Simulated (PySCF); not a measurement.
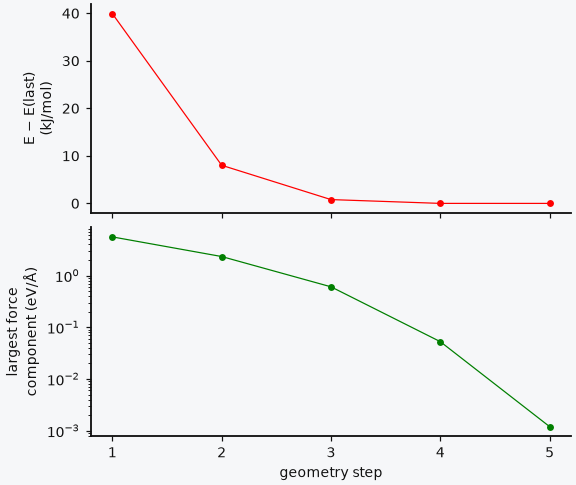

History of a geometry optimisation. OsO2 molecule; PySCF 2.14.0, RKS-based PBE0, Os def2-TZVP with ECP60, O def2-TZVP; non-relativistic Hamiltonian with scalar-relativistic core potentials; density fitting. The start has point group C2v, which is kept. A held symmetry can leave a saddle point.

The optimisation met its thresholds at geometry 5, counting the start as the first. The energy fell by about 40 kJ/mol from the first step to the last. The largest force component goes from about 5.6 eV/Å at the start to 1.2 × 10⁻³ eV/Å at the end.

Run time: the PySCF run behind this (3 atoms in its input) needed 4.7 s on 4 threads (processor not recorded).
